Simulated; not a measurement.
**C6H6S (benzenethiol) at B3LYP/6-31G(d) (spherical functions)**

What is the vertical singlet–triplet gap of C6H6S (benzenethiol) at B3LYP/6-31G* (spherical functions)? 

The results are computed with an electronic-structure code.

48 further runs of the same task are left out: 48 set aside as unsound or not needed. Runs told in other sessions of the task aren't counted.

**1. The structure to begin with**

The species is C6H6S (13 atoms), meant as a singlet with charge 0. SMILES: `Sc1ccccc1`. The coordinates come from a PBE0-D4/def2-TZVP relaxation. This is one conformer, not always the lowest.

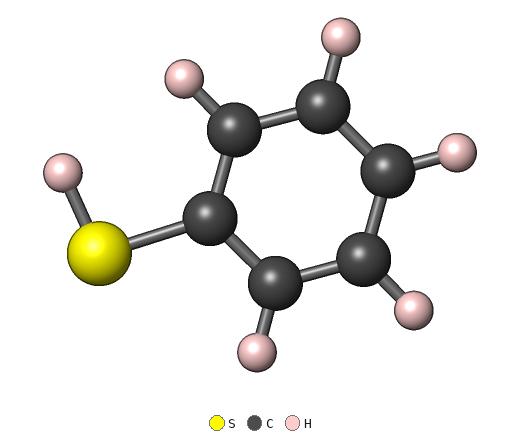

Viewed from a chosen angle; sulfur yellow, carbon dark grey, hydrogen pink.

**2. The energy at B3LYP/6-31G(d) (spherical functions)**

Contents of input.yaml:

```yaml
crystal:
  periodic: [false, false, false]
  atoms:
    - symbol: S
      position_ang: [-0.062600, -2.200610, 1.801610]
    - symbol: C
      position_ang: [-0.000050, -0.836960, 0.693150]
    - symbol: C
      position_ang: [1.217680, -0.176770, 0.547240]
    - symbol: C
      position_ang: [1.323080, 0.903610, -0.312210]
    - symbol: C
      position_ang: [0.222260, 1.339350, -1.034960]
    - symbol: C
      position_ang: [-0.989430, 0.681260, -0.888850]
    - symbol: C
      position_ang: [-1.105230, -0.400620, -0.031310]
    - symbol: H
      position_ang: [-1.356920, -2.496730, 1.613870]
    - symbol: H
      position_ang: [2.083530, -0.510680, 1.108170]
    - symbol: H
      position_ang: [2.276840, 1.408260, -0.416290]
    - symbol: H
      position_ang: [0.308070, 2.184930, -1.706610]
    - symbol: H
      position_ang: [-1.858380, 1.010610, -1.447280]
    - symbol: H
      position_ang: [-2.058830, -0.905630, 0.073490]
basis:
  gaussian: {orbitals: 6-31G_st_-spherical.json}
hamiltonian: {xc: {name: B3LYP}}
accuracy: high
total_charge: 0
output: {orbitals: {seedname: orbitals}}
```

The basis set 6-31G* is read from a file made from the Basis Set Exchange's data (not shown).

On the command line:

```console
dft run input.yaml --threads 1 --pin off --max-ram 3480MiB --events-out events.jsonl --progress --plain --runs-dir runs
```

Log:

```text
Warning: RAYON_NUM_THREADS=1 ignored (pool sized by the plan → 1); use --threads N
Functional definition: B3LYP
  name "B3LYP"
  parameter a0 = 0.2
  parameter ax = 0.72
  parameter ac = 0.81
  exchange = (1 - a0 - ax)*slater_x + ax*b88_x + a0*exact_x
  correlation = (1 - ac)*vwn_rpa_c + ac*lyp_c
2797 factors; integrals over basis functions are off by at most 4.0e-9 eV
mean field evaluation 1: about -17147.2517 eV, gradient 5.1e1 eV
mean field evaluation 2: about -17144.2847 eV, gradient 6.2e1 eV
mean field evaluation 4: about -17154.4324 eV, gradient 2.5e0 eV
mean field evaluation 8: about -17154.7514 eV, gradient 1.6e-1 eV
mean field evaluation 16: about -17154.7515 eV, gradient 2.5e-4 eV
mean field -17154.75145322 eV, -630.4254879977 hartree, gradient 4.6e-8 eV, S^2 0.000000; 0 other end points of the search recorded, 0 dependent functions left out
reference -17154.75149412 eV, -630.4254895009 hartree; 29, 29 occupied and 85, 85 virtual orbitals, 2797 factors
Total energy: -17154.75149412 eV, -630.4254895009 hartree
```

It took 12 s on 1 thread of Intel Xeon Platinum 8488C (Sapphire Rapids), shared host; peak memory 0.52 GiB.

**3. The triplet**

Contents of molecule.yaml:

```yaml
crystal:
  periodic: [false, false, false]
  atoms:
    - {symbol: S, position_ang: [-0.062600, -2.200610, 1.801610]}
    - {symbol: C, position_ang: [-0.000050, -0.836960, 0.693150]}
    - {symbol: C, position_ang: [1.217680, -0.176770, 0.547240]}
    - {symbol: C, position_ang: [1.323080, 0.903610, -0.312210]}
    - {symbol: C, position_ang: [0.222260, 1.339350, -1.034960]}
    - {symbol: C, position_ang: [-0.989430, 0.681260, -0.888850]}
    - {symbol: C, position_ang: [-1.105230, -0.400620, -0.031310]}
    - {symbol: H, position_ang: [-1.356920, -2.496730, 1.613870]}
    - {symbol: H, position_ang: [2.083530, -0.510680, 1.108170]}
    - {symbol: H, position_ang: [2.276840, 1.408260, -0.416290]}
    - {symbol: H, position_ang: [0.308070, 2.184930, -1.706610]}
    - {symbol: H, position_ang: [-1.858380, 1.010610, -1.447280]}
    - {symbol: H, position_ang: [-2.058830, -0.905630, 0.073490]}
basis:
  gaussian: {orbitals: 6-31G_st_-spherical.json}
output: {orbitals: {seedname: orbitals}}
hamiltonian: {xc: {name: B3LYP}}
accuracy: high
magnetization: {spin_polarized: true, initial_magnetization: 2}
```

The basis set 6-31G* is read from a file made from the Basis Set Exchange's data (not shown).

On the command line:

```console
dft run molecule.yaml --threads 1 --pin off --max-ram 3480MiB --events-out events.jsonl --progress --plain --runs-dir runs
```

Log:

```text
Warning: RAYON_NUM_THREADS=1 ignored (pool sized by the plan → 1); use --threads N
[... 7 set-up lines as earlier in the session ...]
2797 factors; integrals over basis functions are off by at most 4.0e-9 eV
mean field evaluation 1: about -17136.0300 eV, gradient 4.8e1 eV
mean field evaluation 2: about -17055.2288 eV, gradient 1.2e2 eV
mean field evaluation 4: about -17142.8150 eV, gradient 3.0e1 eV
mean field evaluation 8: about -17149.9632 eV, gradient 8.5e-1 eV
mean field evaluation 16: about -17150.6485 eV, gradient 5.7e-1 eV
mean field evaluation 32: about -17150.6508 eV, gradient 1.0e-1 eV
mean field -17150.66474468 eV, -630.2753042290 hartree, gradient 4.0e-8 eV, S^2 2.029230; 4 other end points of the search recorded, 0 dependent functions left out
reference -17150.66478605 eV, -630.2753057493 hartree; 30, 28 occupied and 84, 86 virtual orbitals, 2797 factors
Total energy: -17150.66478605 eV, -630.2753057493 hartree
```

Wall time 51 s (1 thread of Intel Xeon Platinum 8488C (Sapphire Rapids), shared host); peak memory 0.73 GiB.

**4. What came out**

At B3LYP/6-31G* (spherical functions):

| quantity | value |
| --- | --- |
| singlet: total energy | -630.42549 Eh |
| singlet: HOMO energy | -5.91 eV |
| singlet: LUMO energy | -0.07 eV |
| singlet: HOMO–LUMO gap | 5.84 eV |
| triplet: total energy | -630.27531 Eh |
| triplet: HOMO energy (highest over α and β) | -2.00 eV |
| triplet: ⟨S²⟩ | 2.029 |
| vertical energy of the triplet above the singlet | 4.087 eV |

In words: At this shape the triplet lies 4.09 eV (94 kcal/mol) above the singlet.
